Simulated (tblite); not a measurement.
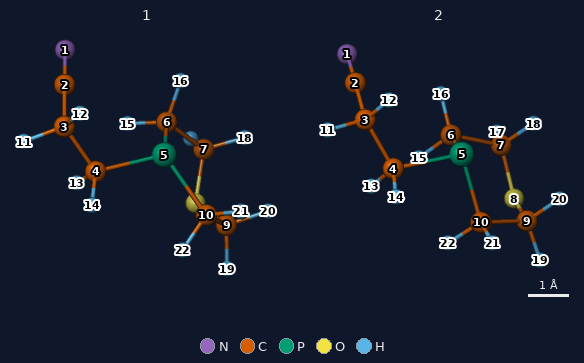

Two geometries of C$_{7}$H$_{12}$NOP, drawn at one scale. One is the start of a relaxation, the other its converged end. The picture is a ball-and-stick view, seen from a free direction.

These are results of GFN2-xTB geometry optimisation, gas phase (tblite 0.8.0), not measurements. 

Q: Which one is relaxed?

A: Structure 2 is the relaxed one. The largest moves after the best rigid fit, 1.32 Å, are those of H21 and H22. By element the largest moves are H 1.32 Å, O 0.72 Å, C 0.59 Å, N 0.29 Å, P 0.14 Å. Some distances before and after: C6–H16 1.136 → 1.091 Å, C10–H22 1.133 → 1.094 Å, O8–C9 1.369 → 1.406 Å, N1–C2 1.172 → 1.143 Å. Among the angles between lasting bonds that change: C6–P5–C10 108.2° → 93.9°, C4–P5–C10 111.6° → 97.4°, C4–P5–C6 108.5° → 100.6°. Groups turn about P5–C10 by about 55°, P5–C6 by about 40°, C9–C10 by about 40°. Over 110 geometry steps the energy falls by 119.4 kJ/mol.

Timing: the GFN2-xTB geometry optimisation behind this (22 atoms in its input) took 1 s of wall time on one thread of Arm Neoverse V1, with a peak memory of 0.18 GiB. The host was shared with other jobs.
